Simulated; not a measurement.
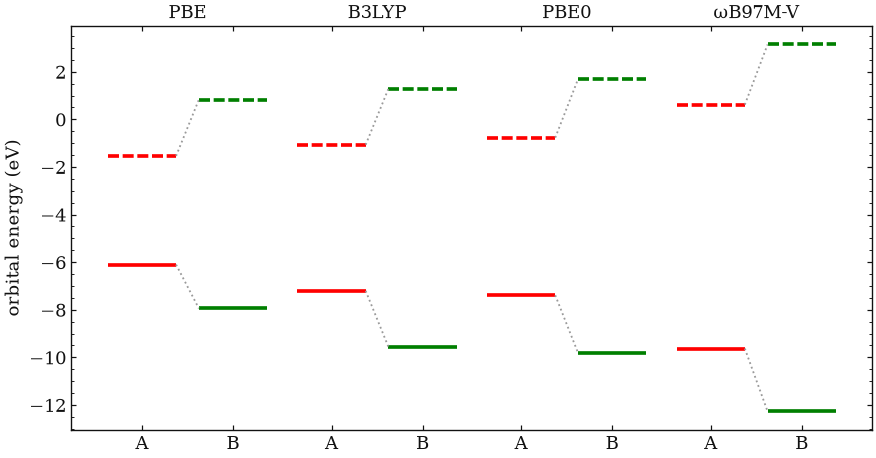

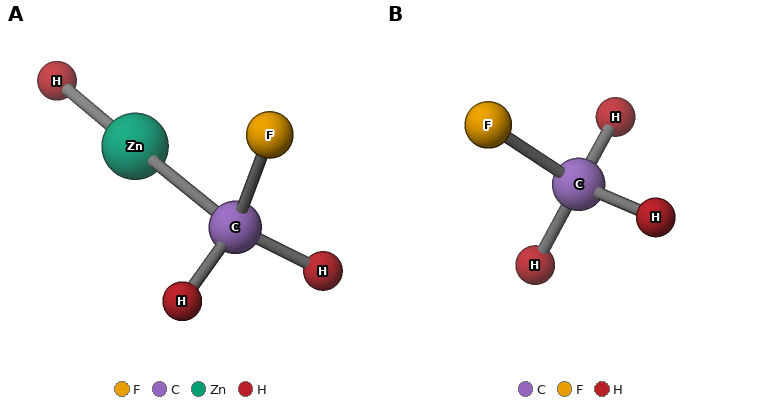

One change: A, CH₃FZn (SMILES F[CH2][ZnH]), becomes B, CH₃F (SMILES CF). ZnH on C is replaced by H. HOMO (solid) and LUMO (dashed) computed in def2-TZVPP at PBE0-D4/def2-TZVP geometries, both minima by their frequencies, gas phase. Empty levels above zero depend strongly on the basis.

Q: What does the change do to HOMO and LUMO?

A: PBE: the HOMO falls by 1.84 eV, the LUMO rises by 2.36 eV, and the separation goes from 4.56 to 8.77 eV. B3LYP: the HOMO falls by 2.35 eV, the LUMO rises by 2.36 eV, and the separation goes from 6.14 to 10.85 eV. PBE0: the HOMO falls by 2.42 eV, the LUMO rises by 2.45 eV, and the separation goes from 6.62 to 11.49 eV. ωB97M-V: the HOMO falls by 2.64 eV, the LUMO rises by 2.53 eV, and the separation goes from 10.25 to 15.42 eV.

Q: Do the functionals agree on the effect?

A: They agree on the direction for both levels; the HOMO shift lies between −2.64 and −1.84 eV and the LUMO shift between 2.36 and 2.53 eV, while the separations themselves differ by up to 6.6 eV between functionals.
